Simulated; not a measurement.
**Run report: AlSiNH6O, molecular dynamics (part 1 of 2)**

AlSiNH6O, computed with RKS B3LYP/def2-SVP.

It belongs to a series of runs on one base structure; here: dynamics from the highest image of the converged band.

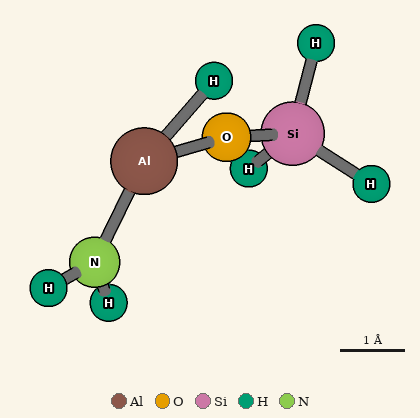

**Figure 1.** The input geometry (ball-and-stick view, seen at a tilt). Sticks mark near contacts.

**The input**
```yaml
crystal:
  periodic: [false, false, false]
  atoms:
    - { symbol: Al, position_ang: [0.28676, 0.308384, -0.627984] }
    - { symbol: O, position_ang: [0.213283, -0.167045, 1.20006] }
    - { symbol: Si, position_ang: [-0.17858, -0.664473, 2.771031] }
    - { symbol: H, position_ang: [-1.21021, -1.739951, 2.723302] }
    - { symbol: H, position_ang: [1.057225, -1.19045, 3.413458] }
    - { symbol: H, position_ang: [-0.699053, 0.479777, 3.571694] }
    - { symbol: H, position_ang: [1.377079, 0.111227, 0.686106] }
    - { symbol: "N", position_ang: [-1.33059, 0.296952, -1.383174] }
    - { symbol: H, position_ang: [-2.197488, 0.067786, -0.899516] }
    - { symbol: H, position_ang: [-1.529726, 0.517092, -2.355675] }
basis:
  gaussian: { orbitals: def2-SVP }
hamiltonian:
  xc: b3lyp
md:
  timestep: 0.5
  n_steps: 82
  ensemble: nve
  temperature: 100.0
  initial_velocities: maxwell_boltzmann
  seed: 7785
```

Launch command:
```bash
dft run input.yaml --threads 2 --pin off --max-ram 3072MiB --backend cpu --events-out ev --progress --plain --runs-dir out
```

**Log**
```
Engine: dft, x86_64-unknown-linux-gnu
Functional definition: B3LYP
  parameter a0 = 0.2
  parameter ax = 0.72
  parameter ac = 0.81
  exchange = (1 - a0 - ax)*slater_x + ax*b88_x + a0*exact_x
  correlation = (1 - ac)*vwn_rpa_c + ac*lyp_c
968 factors; integrals over basis functions are off by at most 5.0e-4 eV
mean field evaluation 1: about -18091.5979 eV, gradient 7.7e1 eV
mean field evaluation 2: about -18049.6782 eV, gradient 1.5e2 eV
mean field evaluation 4: about -18102.9909 eV, gradient 1.4e1 eV
mean field evaluation 8: about -18103.3897 eV, gradient 3.9e-1 eV
mean field evaluation 16: about -18103.3902 eV, gradient 8.8e-6 eV
mean field -18103.39016461 eV, -665.2873176308 hartree, gradient 8.7e-6 eV, S^2 0.000000; 0 other end points of the search recorded, 0 dependent functions left out
the calculation of the forces begins
reference -18103.39044939 eV, -665.2873280963 hartree; 24, 24 occupied and 70, 70 virtual orbitals, 968 factors
md step     0: t =     0.00 fs  T =   100.0 K  F+E_penalty+E_count = -18103.39016461 eV  E_kin = 0.103408 eV  conserved = -18103.28675661 eV  (27 SCF iters)
these checks for a lower state are left out or cut short: starts, cluster_reference, orbital_swaps, neighbouring_geometries, increment
968 factors; integrals over basis functions are off by at most 5.0e-4 eV
mean field -18103.38964123 eV, -665.2872983969 hartree, gradient 8.9e-6 eV, S^2 0.000000; 0 other end points of the search recorded, 0 dependent functions left out
the calculation of the forces begins
reference -18103.38992624 eV, -665.2873088707 hartree; 24, 24 occupied and 70, 70 virtual orbitals, 968 factors
md step     1: t =     0.50 fs  T =    99.5 K  F+E_penalty+E_count = -18103.38964123 eV  E_kin = 0.102887 eV  conserved = -18103.28675422 eV  (23 SCF iters)
[... from here on the SCF iterations and repeated set-up lines of each step are left out, up to the last step ...]
md step     2: t =     1.00 fs  T =    97.9 K  F+E_penalty+E_count = -18103.38802039 eV  E_kin = 0.101274 eV  conserved = -18103.28674624 eV  (23 SCF iters)
md step     3: t =     1.50 fs  T =    95.4 K  F+E_penalty+E_count = -18103.38543058 eV  E_kin = 0.098697 eV  conserved = -18103.28673385 eV  (24 SCF iters)
md step     4: t =     2.00 fs  T =    92.2 K  F+E_penalty+E_count = -18103.38207103 eV  E_kin = 0.095352 eV  conserved = -18103.28671856 eV  (23 SCF iters)
md step     5: t =     2.50 fs  T =    88.5 K  F+E_penalty+E_count = -18103.37818804 eV  E_kin = 0.091486 eV  conserved = -18103.28670186 eV  (23 SCF iters)
md step     6: t =     3.00 fs  T =    84.5 K  F+E_penalty+E_count = -18103.37405001 eV  E_kin = 0.087365 eV  conserved = -18103.28668521 eV  (24 SCF iters)
md step     7: t =     3.50 fs  T =    80.5 K  F+E_penalty+E_count = -18103.36992473 eV  E_kin = 0.083255 eV  conserved = -18103.28666964 eV  (24 SCF iters)
md step     8: t =     4.00 fs  T =    76.8 K  F+E_penalty+E_count = -18103.36606242 eV  E_kin = 0.079407 eV  conserved = -18103.28665574 eV  (24 SCF iters)
md step     9: t =     4.50 fs  T =    73.5 K  F+E_penalty+E_count = -18103.36268582 eV  E_kin = 0.076042 eV  conserved = -18103.28664382 eV  (24 SCF iters)
md step    10: t =     5.00 fs  T =    70.9 K  F+E_penalty+E_count = -18103.35998680 eV  E_kin = 0.073353 eV  conserved = -18103.28663359 eV  (24 SCF iters)
md step    11: t =     5.50 fs  T =    69.1 K  F+E_penalty+E_count = -18103.35813008 eV  E_kin = 0.071506 eV  conserved = -18103.28662447 eV  (24 SCF iters)
md step    12: t =     6.00 fs  T =    68.3 K  F+E_penalty+E_count = -18103.35726298 eV  E_kin = 0.070647 eV  conserved = -18103.28661548 eV  (23 SCF iters)
md step    13: t =     6.50 fs  T =    68.6 K  F+E_penalty+E_count = -18103.35753116 eV  E_kin = 0.070926 eV  conserved = -18103.28660541 eV  (23 SCF iters)
md step    14: t =     7.00 fs  T =    70.1 K  F+E_penalty+E_count = -18103.35909943 eV  E_kin = 0.072507 eV  conserved = -18103.28659250 eV  (24 SCF iters)
md step    15: t =     7.50 fs  T =    73.1 K  F+E_penalty+E_count = -18103.36217791 eV  E_kin = 0.075603 eV  conserved = -18103.28657507 eV  (24 SCF iters)
md step    16: t =     8.00 fs  T =    77.8 K  F+E_penalty+E_count = -18103.36704990 eV  E_kin = 0.080498 eV  conserved = -18103.28655141 eV  (24 SCF iters)
md step    17: t =     8.50 fs  T =    84.7 K  F+E_penalty+E_count = -18103.37410008 eV  E_kin = 0.087580 eV  conserved = -18103.28652005 eV  (24 SCF iters)
md step    18: t =     9.00 fs  T =    94.2 K  F+E_penalty+E_count = -18103.38383891 eV  E_kin = 0.097359 eV  conserved = -18103.28647996 eV  (24 SCF iters)
md step    19: t =     9.50 fs  T =   106.8 K  F+E_penalty+E_count = -18103.39692038 eV  E_kin = 0.110490 eV  conserved = -18103.28643081 eV  (27 SCF iters)
md step    20: t =    10.00 fs  T =   123.6 K  F+E_penalty+E_count = -18103.41415044 eV  E_kin = 0.127778 eV  conserved = -18103.28637293 eV  (27 SCF iters)
md step    21: t =    10.50 fs  T =   145.2 K  F+E_penalty+E_count = -18103.43648524 eV  E_kin = 0.150178 eV  conserved = -18103.28630740 eV  (27 SCF iters)
md step    22: t =    11.00 fs  T =   172.9 K  F+E_penalty+E_count = -18103.46501894 eV  E_kin = 0.178783 eV  conserved = -18103.28623597 eV  (27 SCF iters)
md step    23: t =    11.50 fs  T =   207.7 K  F+E_penalty+E_count = -18103.50096169 eV  E_kin = 0.214800 eV  conserved = -18103.28616123 eV  (27 SCF iters)
md step    24: t =    12.00 fs  T =   251.0 K  F+E_penalty+E_count = -18103.54560728 eV  E_kin = 0.259521 eV  conserved = -18103.28608659 eV  (27 SCF iters)
md step    25: t =    12.50 fs  T =   303.9 K  F+E_penalty+E_count = -18103.60028870 eV  E_kin = 0.314272 eV  conserved = -18103.28601646 eV  (27 SCF iters)
md step    26: t =    13.00 fs  T =   367.8 K  F+E_penalty+E_count = -18103.66631801 eV  E_kin = 0.380361 eV  conserved = -18103.28595677 eV  (27 SCF iters)
md step    27: t =    13.50 fs  T =   443.9 K  F+E_penalty+E_count = -18103.74490517 eV  E_kin = 0.458990 eV  conserved = -18103.28591489 eV  (27 SCF iters)
md step    28: t =    14.00 fs  T =   533.0 K  F+E_penalty+E_count = -18103.83705504 eV  E_kin = 0.551156 eV  conserved = -18103.28589866 eV  (27 SCF iters)
md step    29: t =    14.50 fs  T =   635.9 K  F+E_penalty+E_count = -18103.94344694 eV  E_kin = 0.657529 eV  conserved = -18103.28591799 eV  (27 SCF iters)
md step    30: t =    15.00 fs  T =   752.7 K  F+E_penalty+E_count = -18104.06429255 eV  E_kin = 0.778310 eV  conserved = -18103.28598261 eV  (27 SCF iters)
md step    31: t =    15.50 fs  T =   883.0 K  F+E_penalty+E_count = -18104.19919237 eV  E_kin = 0.913092 eV  conserved = -18103.28610002 eV  (26 SCF iters)
md step    32: t =    16.00 fs  T =  1025.8 K  F+E_penalty+E_count = -18104.34701661 eV  E_kin = 1.060741 eV  conserved = -18103.28627593 eV  (25 SCF iters)
md step    33: t =    16.50 fs  T =  1179.1 K  F+E_penalty+E_count = -18104.50581863 eV  E_kin = 1.219306 eV  conserved = -18103.28651223 eV  (26 SCF iters)
md step    34: t =    17.00 fs  T =  1340.3 K  F+E_penalty+E_count = -18104.67280935 eV  E_kin = 1.386006 eV  conserved = -18103.28680376 eV  (26 SCF iters)
md step    35: t =    17.50 fs  T =  1506.0 K  F+E_penalty+E_count = -18104.84441824 eV  E_kin = 1.557277 eV  conserved = -18103.28714077 eV  (25 SCF iters)
md step    36: t =    18.00 fs  T =  1671.9 K  F+E_penalty+E_count = -18105.01643391 eV  E_kin = 1.728927 eV  conserved = -18103.28750710 eV  (25 SCF iters)
md step    37: t =    18.50 fs  T =  1833.9 K  F+E_penalty+E_count = -18105.18423373 eV  E_kin = 1.896350 eV  conserved = -18103.28788411 eV  (25 SCF iters)
md step    38: t =    19.00 fs  T =  1987.1 K  F+E_penalty+E_count = -18105.34306250 eV  E_kin = 2.054814 eV  conserved = -18103.28824838 eV  (24 SCF iters)
md step    39: t =    19.50 fs  T =  2127.3 K  F+E_penalty+E_count = -18105.48836368 eV  E_kin = 2.199790 eV  conserved = -18103.28857327 eV  (24 SCF iters)
md step    40: t =    20.00 fs  T =  2250.6 K  F+E_penalty+E_count = -18105.61613466 eV  E_kin = 2.327297 eV  conserved = -18103.28883783 eV  (25 SCF iters)
md step    41: t =    20.50 fs  T =  2354.0 K  F+E_penalty+E_count = -18105.72321056 eV  E_kin = 2.434182 eV  conserved = -18103.28902852 eV  (24 SCF iters)
md step    42: t =    21.00 fs  T =  2435.3 K  F+E_penalty+E_count = -18105.80744047 eV  E_kin = 2.518302 eV  conserved = -18103.28913829 eV  (25 SCF iters)
md step    43: t =    21.50 fs  T =  2493.6 K  F+E_penalty+E_count = -18105.86776174 eV  E_kin = 2.578593 eV  conserved = -18103.28916896 eV  (25 SCF iters)
md step    44: t =    22.00 fs  T =  2528.8 K  F+E_penalty+E_count = -18105.90415722 eV  E_kin = 2.615025 eV  conserved = -18103.28913221 eV  (25 SCF iters)
md step    45: t =    22.50 fs  T =  2541.8 K  F+E_penalty+E_count = -18105.91750444 eV  E_kin = 2.628465 eV  conserved = -18103.28903987 eV  (24 SCF iters)
md step    46: t =    23.00 fs  T =  2534.1 K  F+E_penalty+E_count = -18105.90939631 eV  E_kin = 2.620490 eV  conserved = -18103.28890647 eV  (27 SCF iters)
md step    47: t =    23.50 fs  T =  2507.7 K  F+E_penalty+E_count = -18105.88195132 eV  E_kin = 2.593207 eV  conserved = -18103.28874428 eV  (28 SCF iters)
md step    48: t =    24.00 fs  T =  2465.1 K  F+E_penalty+E_count = -18105.83764478 eV  E_kin = 2.549080 eV  conserved = -18103.28856448 eV  (28 SCF iters)
md step    49: t =    24.50 fs  T =  2408.7 K  F+E_penalty+E_count = -18105.77916068 eV  E_kin = 2.490784 eV  conserved = -18103.28837620 eV  (28 SCF iters)
md step    50: t =    25.00 fs  T =  2341.3 K  F+E_penalty+E_count = -18105.70926858 eV  E_kin = 2.421082 eV  conserved = -18103.28818703 eV  (25 SCF iters)
md step    51: t =    25.50 fs  T =  2265.5 K  F+E_penalty+E_count = -18105.63072095 eV  E_kin = 2.342718 eV  conserved = -18103.28800290 eV  (26 SCF iters)
md step    52: t =    26.00 fs  T =  2183.9 K  F+E_penalty+E_count = -18105.54617233 eV  E_kin = 2.258343 eV  conserved = -18103.28782891 eV  (25 SCF iters)
md step    53: t =    26.50 fs  T =  2098.9 K  F+E_penalty+E_count = -18105.45811175 eV  E_kin = 2.170443 eV  conserved = -18103.28766914 eV  (26 SCF iters)
md step    54: t =    27.00 fs  T =  2012.7 K  F+E_penalty+E_count = -18105.36880957 eV  E_kin = 2.081284 eV  conserved = -18103.28752586 eV  (25 SCF iters)
md step    55: t =    27.50 fs  T =  1927.2 K  F+E_penalty+E_count = -18105.28028466 eV  E_kin = 1.992884 eV  conserved = -18103.28740045 eV  (25 SCF iters)
md step    56: t =    28.00 fs  T =  1844.1 K  F+E_penalty+E_count = -18105.19428831 eV  E_kin = 1.906995 eV  conserved = -18103.28729334 eV  (24 SCF iters)
md step    57: t =    28.50 fs  T =  1764.9 K  F+E_penalty+E_count = -18105.11230285 eV  E_kin = 1.825099 eV  conserved = -18103.28720402 eV  (25 SCF iters)
md step    58: t =    29.00 fs  T =  1690.8 K  F+E_penalty+E_count = -18105.03555029 eV  E_kin = 1.748418 eV  conserved = -18103.28713207 eV  (25 SCF iters)
md step    59: t =    29.50 fs  T =  1622.6 K  F+E_penalty+E_count = -18104.96500520 eV  E_kin = 1.677929 eV  conserved = -18103.28707606 eV  (26 SCF iters)
md step    60: t =    30.00 fs  T =  1561.2 K  F+E_penalty+E_count = -18104.90141275 eV  E_kin = 1.614377 eV  conserved = -18103.28703572 eV  (26 SCF iters)
md step    61: t =    30.50 fs  T =  1506.9 K  F+E_penalty+E_count = -18104.84529733 eV  E_kin = 1.558286 eV  conserved = -18103.28701126 eV  (25 SCF iters)
md step    62: t =    31.00 fs  T =  1460.2 K  F+E_penalty+E_count = -18104.79696188 eV  E_kin = 1.509958 eV  conserved = -18103.28700359 eV  (26 SCF iters)
md step    63: t =    31.50 fs  T =  1421.0 K  F+E_penalty+E_count = -18104.75647641 eV  E_kin = 1.469462 eV  conserved = -18103.28701467 eV  (26 SCF iters)
md step    64: t =    32.00 fs  T =  1389.3 K  F+E_penalty+E_count = -18104.72365506 eV  E_kin = 1.436609 eV  conserved = -18103.28704637 eV  (25 SCF iters)
md step    65: t =    32.50 fs  T =  1364.4 K  F+E_penalty+E_count = -18104.69802976 eV  E_kin = 1.410928 eV  conserved = -18103.28710135 eV  (25 SCF iters)
md step    66: t =    33.00 fs  T =  1345.8 K  F+E_penalty+E_count = -18104.67881775 eV  E_kin = 1.391636 eV  conserved = -18103.28718147 eV  (25 SCF iters)
md step    67: t =    33.50 fs  T =  1332.2 K  F+E_penalty+E_count = -18104.66489204 eV  E_kin = 1.377604 eV  conserved = -18103.28728757 eV  (26 SCF iters)
md step    68: t =    34.00 fs  T =  1322.3 K  F+E_penalty+E_count = -18104.65476468 eV  E_kin = 1.367343 eV  conserved = -18103.28742178 eV  (27 SCF iters)
md step    69: t =    34.50 fs  T =  1314.2 K  F+E_penalty+E_count = -18104.64657645 eV  E_kin = 1.358994 eV  conserved = -18103.28758211 eV  (27 SCF iters)
md step    70: t =    35.00 fs  T =  1305.8 K  F+E_penalty+E_count = -18104.63811526 eV  E_kin = 1.350348 eV  conserved = -18103.28776743 eV  (27 SCF iters)
md step    71: t =    35.50 fs  T =  1294.7 K  F+E_penalty+E_count = -18104.62684775 eV  E_kin = 1.338874 eV  conserved = -18103.28797384 eV  (26 SCF iters)
md step    72: t =    36.00 fs  T =  1278.2 K  F+E_penalty+E_count = -18104.60997789 eV  E_kin = 1.321777 eV  conserved = -18103.28820129 eV  (26 SCF iters)
md step    73: t =    36.50 fs  T =  1253.3 K  F+E_penalty+E_count = -18104.58450136 eV  E_kin = 1.296057 eV  conserved = -18103.28844434 eV  (26 SCF iters)
md step    74: t =    37.00 fs  T =  1217.1 K  F+E_penalty+E_count = -18104.54731467 eV  E_kin = 1.258621 eV  conserved = -18103.28869357 eV  (26 SCF iters)
md step    75: t =    37.50 fs  T =  1166.7 K  F+E_penalty+E_count = -18104.49540807 eV  E_kin = 1.206478 eV  conserved = -18103.28892995 eV  (26 SCF iters)
md step    76: t =    38.00 fs  T =  1099.6 K  F+E_penalty+E_count = -18104.42621593 eV  E_kin = 1.137100 eV  conserved = -18103.28911617 eV  (27 SCF iters)
md step    77: t =    38.50 fs  T =  1014.5 K  F+E_penalty+E_count = -18104.33825492 eV  E_kin = 1.049069 eV  conserved = -18103.28918625 eV  (27 SCF iters)
md step    78: t =    39.00 fs  T =   912.1 K  F+E_penalty+E_count = -18104.23218215 eV  E_kin = 0.943142 eV  conserved = -18103.28904019 eV  (26 SCF iters)
md step    79: t =    39.50 fs  T =   796.6 K  F+E_penalty+E_count = -18104.11230624 eV  E_kin = 0.823749 eV  conserved = -18103.28855726 eV  (26 SCF iters)
md step    80: t =    40.00 fs  T =   677.5 K  F+E_penalty+E_count = -18103.98828963 eV  E_kin = 0.700640 eV  conserved = -18103.28764973 eV  (25 SCF iters)
md step    81: t =    40.50 fs  T =   570.4 K  F+E_penalty+E_count = -18103.87623393 eV  E_kin = 0.589887 eV  conserved = -18103.28634712 eV  (26 SCF iters)
these checks for a lower state are left out or cut short: starts, cluster_reference, orbital_swaps, neighbouring_geometries, increment
963 factors; integrals over basis functions are off by at most 1.1e-3 eV
mean field -18103.79784412 eV, -665.3022995765 hartree, gradient 6.5e-5 eV, S^2 0.000000; 0 other end points of the search recorded, 0 dependent functions left out
the calculation of the forces begins
reference -18103.79812473 eV, -665.3023098889 hartree; 24, 24 occupied and 70, 70 virtual orbitals, 963 factors
963 factors; integrals over basis functions are off by at most 1.1e-3 eV
mean field evaluation 512: about -18103.7921 eV, gradient 4.7e-1 eV
mean field -18103.79784412 eV, -665.3022995765 hartree, gradient 6.5e-5 eV, S^2 0.000000; 1 other end points of the search recorded, 0 dependent functions left out
the calculation of the forces begins
reference -18103.79812473 eV, -665.3023098889 hartree; 24, 24 occupied and 70, 70 virtual orbitals, 963 factors
md step    82: t =    41.00 fs  T =   496.0 K  F+E_penalty+E_count = -18103.79784412 eV  E_kin = 0.512949 eV  conserved = -18103.28489499 eV  (28 SCF iters)
```

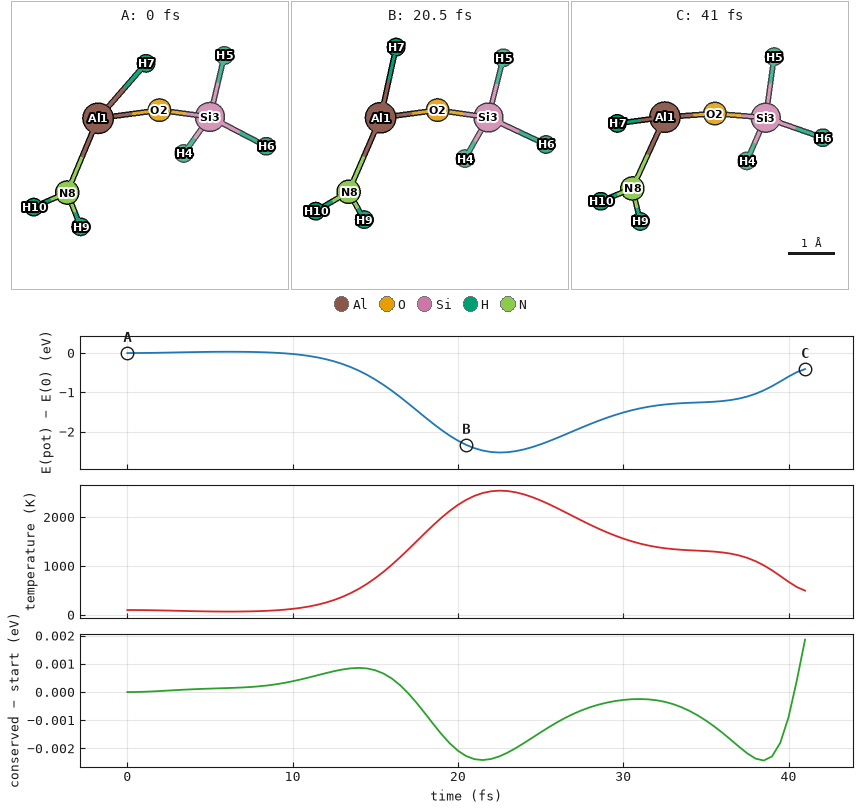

**Figure 2.** Frames of the molecular dynamics (ball-and-stick, seen at a tilt) above the curves, on which the letters mark them. The trajectory kept here has 83 frames over 41 fs. The temperature starts at 100 K, ranges from 68 to 2542 K and averages 1646 K over the second half. The potential energy ends 0.408 eV below its first value. The conserved quantity stays within 0.0043 eV. After an unweighted best fit of the last frame on the first, the root-mean-square displacement is 0.83 Å, and H7 has moved furthest (2.32 Å).

```
Total energy: -18103.79812473 eV, -665.3023098889 hartree
Atom 0 at     0.358593     0.332520    -0.449603 Å, force    -1.655343    -1.054542     3.115898 eV/Å
Atom 1 at     0.122501    -0.258071     1.144163 Å, force     1.514663     0.865626    -2.488903 eV/Å
Atom 2 at    -0.232333    -0.631325     2.644011 Å, force    -0.145110    -0.128040     1.654178 eV/Å
Atom 3 at    -1.419683    -1.512907     2.660096 Å, force    -0.213251    -0.174116     0.217517 eV/Å
Atom 4 at     0.947470    -1.311690     3.224310 Å, force     0.063343    -0.223939     0.383647 eV/Å
Atom 5 at    -0.494104     0.633311     3.394318 Å, force    -0.114266    -0.084779     0.236211 eV/Å
Atom 6 at     0.439629     0.619578    -1.814648 Å, force     3.742161     1.250365    -3.488493 eV/Å
Atom 7 at    -1.205199     0.242988    -1.215664 Å, force    -2.777219    -0.499054     0.472724 eV/Å
Atom 8 at    -2.085285    -0.104427    -0.816917 Å, force    -0.127370     0.136088    -0.341338 eV/Å
Atom 9 at    -1.316854     0.546622    -2.184045 Å, force    -0.287608    -0.087608     0.238559 eV/Å
Dipole moment:     0.149369     0.069252    -0.069045 e Å
```

Cost: a run of the B3LYP/def2-SVP dynamics calculation behind this (10 atoms in its input) took 4.7 min of wall time on 2 threads of Intel Xeon Platinum 8259CL (Skylake/Cascade Lake), with a peak memory of 0.2 GiB. The host was shared, and the program was a development build.
